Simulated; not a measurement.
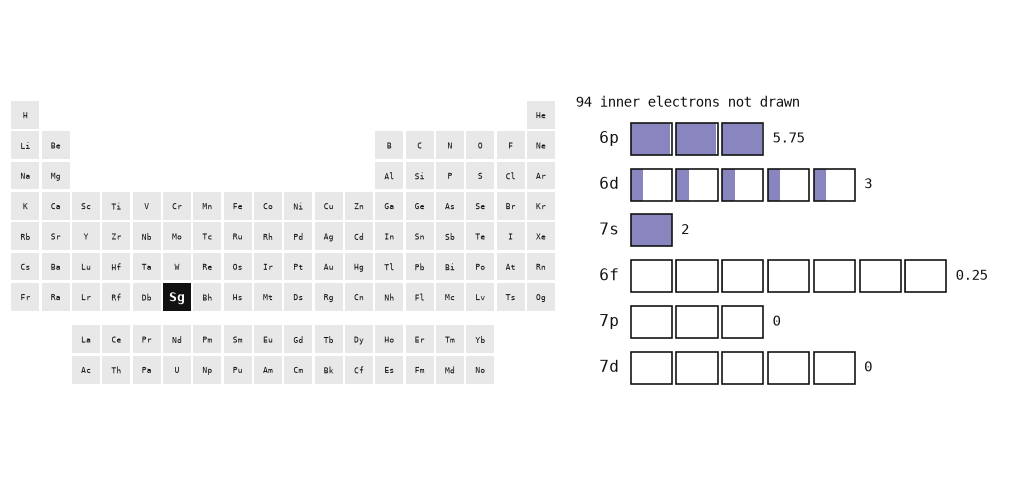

Left, the place of seaborgium in the periodic table; right, the outer shells as the input fills them: a box for each of the 2l + 1 orbitals, shaded by the share of the shell that is filled, with the electron count at the right.

Atomic calculation for Sg⁺

System: Sg⁺, configuration [Hg] 5f14 6p5.75 6d3 7s2 6f0.25 7p0 7d0.
Method: scalar-relativistic Kohn-Sham, r2SCAN, spin-polarised, spherical densities, finite nucleus (a radial solver).

## Input file
```
Z 106
configuration [Hg] 5f14 6p5.75 6d3 7s2 6f0.25 7p0 7d0
relativity scalar-relativistic
functional r2scan,r2scan
spin polarised
nucleus finite rms 5.9666 fm
c 137.035999084
```

Energies in input and log are in hartree, lengths in bohr (the nuclear radius in fm).

Hardware: 1 CPU thread, shared host.

## Log
```
1s      1   1.0000       -6096.06315382
2s      1   1.0000       -1210.24986917
2p      1   3.0000        -943.28307345
3s      1   1.0000        -320.03563731
3p      1   3.0000        -247.97727636
3d      1   5.0000        -198.80974968
4s      1   1.0000         -88.95164297
4p      1   3.0000         -65.52124614
4d      1   5.0000         -46.69556609
4f      1   7.0000         -28.44512646
5s      1   1.0000         -21.93841947
5p      1   3.0000         -14.33921214
5d      1   5.0000          -7.67711176
5f      1   7.0000          -1.55654578
6s      1   1.0000          -3.83715054
6p      1   3.0000          -1.97788648
6d      1   3.0000          -0.54616828
7s      1   1.0000          -0.61182252
6f      1   0.2500          -0.06255019
7p      1   0.0000          -0.67661177
7d      1   0.0000          -0.30264807
1s      2   1.0000       -6096.06257760
2s      2   1.0000       -1210.24564632
2p      2   3.0000        -943.27909038
3s      2   1.0000        -320.03527562
3p      2   3.0000        -247.97678330
3d      2   5.0000        -198.80748367
4s      2   1.0000         -88.94873546
4p      2   3.0000         -65.51910001
4d      2   5.0000         -46.69263443
4f      2   7.0000         -28.44217007
5s      2   1.0000         -21.92903950
5p      2   3.0000         -14.33224541
5d      2   5.0000          -7.67143501
5f      2   7.0000          -1.53910092
6s      2   1.0000          -3.79924826
6p      2   2.7500          -1.89793065
6d      2   0.0000          -1.49116908
7s      2   1.0000          -0.54478201
6f      2   0.0000          -0.23194058
7p      2   0.0000          -0.67661177
7d      2   0.0000          -0.30264807
Etot -40458.769553610495
Ekin 51260.94428393552
Encl -105736.88998843949
Eh 14630.847187898911
Exc -613.671037005428
err 0.00023332930153625273
it 170
```

## What the run reported

- outcome: not converged
- total energy: −40458.7696 hartree
- kinetic energy: 51260.9443 hartree
- electron–nucleus energy: −105736.8900 hartree
- Hartree energy: 14630.8472 hartree
- exchange–correlation energy: −613.671037 hartree
- SCF iterations: 170
- wall time: 3.7 s

## Diagnosis

The run did not meet its convergence test in 170 iterations, so its last values are not results.
